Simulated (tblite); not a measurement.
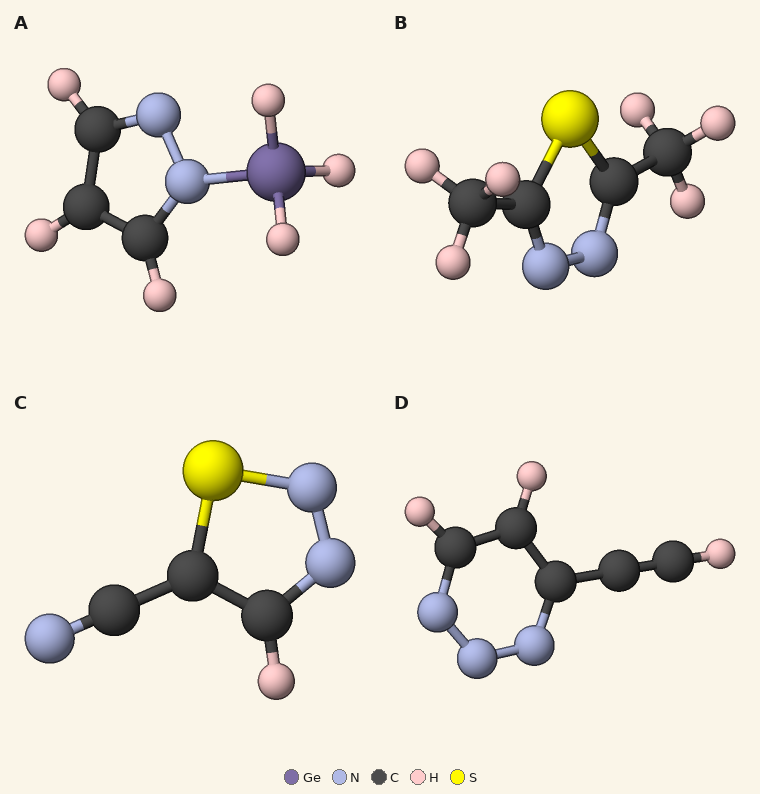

Source: calculation with tblite.

```xyz
8
charge 0, multiplicity 1
N     2.0671    0.2631    2.0714
C     1.2308    0.0794    1.3085
C     0.2135   -0.1438    0.3800
C    -0.1539    0.6291   -0.7115
N    -1.1792    0.1102   -1.3868
N    -1.6273   -0.9706   -0.9257
S    -0.8428   -1.5079    0.4187
H     0.3007    1.5500   -1.0237
```

### Which panel shows the molecule in this file?

C. The file holds C3HN3S, `N#Cc1cnns1`.
